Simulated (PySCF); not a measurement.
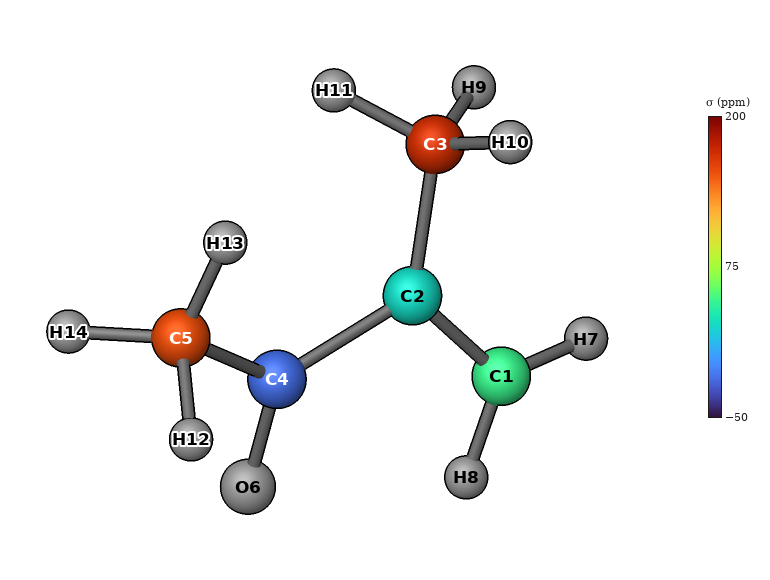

Atoms are coloured by their isotropic NMR shieldings (C only, the others grey). Geometry: a frame of a GFN2-xTB molecular-dynamics simulation, not a minimum. Level of theory: GIAO PBE0/pcSseg-1 NMR shielding, non-relativistic, gas phase (PySCF 2.14.0).

### Which C atom is the most shielded (lowest chemical shift)?

C3 (168.3 ppm).

### Which C atom is the least shielded (highest chemical shift)?

C4 (−16.5 ppm).

### How wide is the range of C shifts?

184.8 ppm.

List the isotropic NMR shieldings of the C atoms.

```tsv
atom	σ (ppm)
C1	46.9
C2	27.5
C3	168.3
C4	−16.5
C5	154.3
```

The PBE0/pcSseg-1 NMR shielding run behind this (14 atoms in its input) took 37 s (wall time) on one thread (processor not recorded).
